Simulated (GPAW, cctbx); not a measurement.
# Structure factors of FeI₂ by PBE, LDA, revPBE and r²SCAN

FeI₂ in the trigonal space group P3̄m1, a = 4.051 Å and c = 7.601 Å. The same cell was run with PBE, LDA, revPBE and r²SCAN in GPAW, and the bars show how far three structure factors of the conventional cell lie from those by PBE. The cell and the atoms were relaxed with PBE first. The run is spin-polarised and started ferromagnetic. Core electrons are frozen as in free atoms, for r²SCAN as in those by PBE.

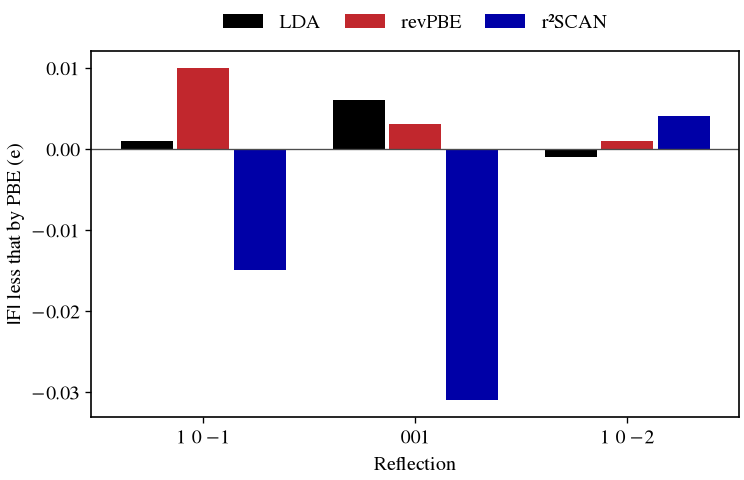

| functional | F(1 0 −1) (e) | F(001) (e) | F(1 0 −2) (e) |
| --- | --- | --- | --- |
| PBE | 86.729 | 49.784 | 92.826 |
| LDA | 86.730 | 49.790 | 92.825 |
| revPBE | 86.739 | 49.787 | 92.827 |
| r²SCAN | 86.714 | 49.753 | 92.830 |

The largest difference is −0.031 e, by r²SCAN on 001. For comparison, bonding itself changes |F| of 001 by 0.067 e with PBE, so the functional matters on that scale.

Values given without a source come from calculations.

Wall times of the underlying runs (FeI2), on shared hosts:

| program | run | level | atoms | k-mesh | cutoff | hardware | runs | wall time |
| --- | --- | --- | --- | --- | --- | --- | --- | --- |
| GPAW | SCF and density | PBE, spin-polarised | 3 | 5×5×3 | 450 eV | 1 thread of Intel Xeon at 2.80GHz (Skylake/Cascade Lake) | 1 | 54 s |
| cctbx | structure factors | – | – | – | – | 1 thread of Intel Xeon at 2.80GHz (Skylake/Cascade Lake) | 2 | 0.89 to 2 s each |
| GPAW | SCF and density | LDA, spin-polarised | 3 | 5×5×3 | 450 eV | 1 thread of Intel Xeon at 2.80GHz (Skylake/Cascade Lake) | 1 | 34 s |
| GPAW | SCF and density | revPBE, spin-polarised | 3 | 5×5×3 | 450 eV | 4 MPI ranks of Arm Neoverse V1 | 1 | 11 s |
| cctbx | structure factors | – | – | – | – | 1 thread of Arm Neoverse V1 | 2 | 0.27 to 0.29 s each |
| GPAW | SCF and density | r2SCAN, spin-polarised | 3 | 5×5×3 | 450 eV | 4 MPI ranks of Arm Neoverse V1 | 1 | 18 s |

Each time is that of one step. Some steps read the files of earlier runs, which need not all be listed here.
